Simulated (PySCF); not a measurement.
System: C₇H₁₀N₂, SMILES CN(C)c1ccccn1.

Simulated rotational absorption lines between 26 and 40 GHz at 10 K: rigid rotor with the equilibrium constants and dipole of one optimised conformer (PBE0-D3(BJ)/def2-SVP, PySCF), commonest isotopes; no centrifugal distortion, hyperfine structure, internal rotation or nuclear-spin weights; lines within 1 MHz of each other are summed. Lines of different type are drawn apart.

What are the rotational constants, and what kind of rotor is it?

Answer. Rotational constants A, B, C = 3.589, 1.275, 0.9519 GHz; Ray's κ = −0.76, an asymmetric top on the prolate side.

Which dipole components drive the lines?

Answer.
|μa|, |μb|, |μc| = 1.15, 1.51, 0.02 D; b-type lines carry 59 % of the intensity in this range.

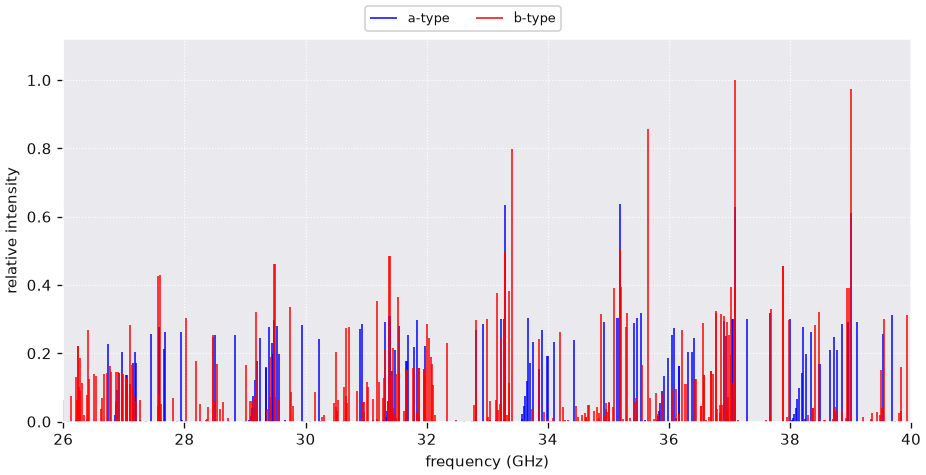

Known limits of this run: coarse grid, loose stop and no frequency check, small forces are noise and the end may be a saddle.

Time and hardware: the PBE0-D3(BJ)/def2-SVP geometry optimisation behind this (19 atoms in its input) took 2.3 min (wall time) on one thread of Intel Xeon at 2.6 GHz, with a peak memory of 0.73 GiB. The host was shared, so the time is rough.
